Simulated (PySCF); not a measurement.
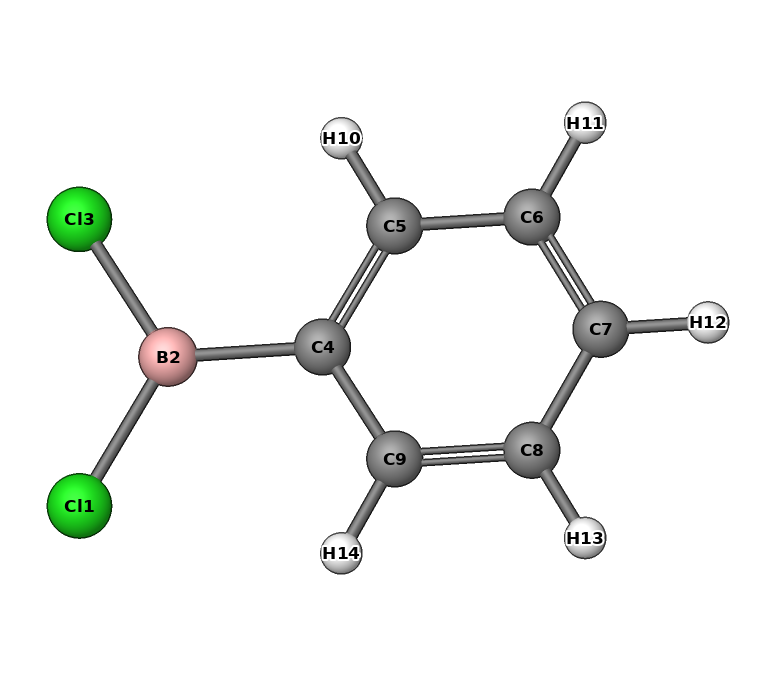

The questions are on isotropic NMR shieldings of the H atoms. The computed structure is the end point of a GFN2-xTB optimisation. No frequency run is at hand to confirm it as a minimum. Level of theory: GIAO PBE0/pcSseg-1 NMR shielding, non-relativistic, gas phase (PySCF 2.14.0).

List the isotropic NMR shieldings of the H atoms.

| atom | σ (ppm) |
| --- | --- |
| H10 | 23.16 |
| H11 | 23.93 |
| H12 | 23.80 |
| H13 | 23.93 |
| H14 | 23.16 |

The geometry is semi-empirical. Around B such bond lengths and angles can be off by a tenth of an ångström or more and by several degrees, and values that hang on the shape move with them.

The PBE0/pcSseg-1 NMR shielding run behind this (14 atoms in its input) took 31 s (wall time) on one thread (processor not recorded).
